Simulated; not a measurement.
The calculation's input:

```
crystal:
  periodic: [false, false, false]
  atoms:
    - {symbol: C, position_ang: [0.706007, -1.050260, 0.429852]}
    - {symbol: Cl, position_ang: [0.630588, 2.583811, 0.632664]}
    - {symbol: F, position_ang: [-1.151904, 0.821463, -1.416087]}
    - {symbol: Ga, position_ang: [0.046613, 0.678295, -0.147577]}
    - {symbol: H, position_ang: [0.973022, -1.655645, -0.448119]}
    - {symbol: H, position_ang: [-0.091823, -1.571685, 0.979682]}
    - {symbol: H, position_ang: [1.579837, -0.934569, 1.084205]}
basis:
  gaussian: {orbitals: def2-TZVPD}
hamiltonian: {xc: {name: PBE0}}
output: {forces: true, orbitals: {seedname: orbitals}}
```

Launched as:

```sh
dft run input.yaml --threads 2 --pin off --max-ram 4350MiB --events-out events.jsonl --progress --plain --runs-dir runs
```

Geometry: PBE0-D3(BJ)/def2-SVP.

Computed with isolated molecule in a Gaussian basis; Kohn-Sham density functional theory, functional PBE0.

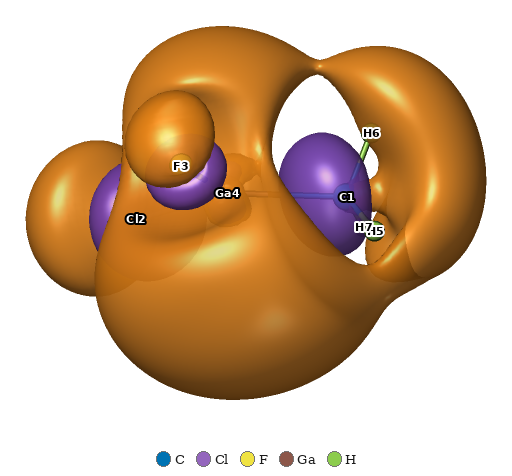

CH3ClFGa (SMILES [CH3][Ga]([F])[Cl]). The LUMO at ±0.05 Å⁻³ᐟ² (orange and purple are the two phases), seen from one side.

Where does this orbital lie, and at what energy?

Answer. It lies mainly on Ga4 (about 50 %), Cl2 (about 15 %), C1 (about 15 %) and F3 (about 5 %). Its energy is −1.08 eV.

The run behind this (7 atoms in its input) took 6.9 s of wall time on 2 threads of Arm Neoverse V1. The host was shared, and the program was a development build.
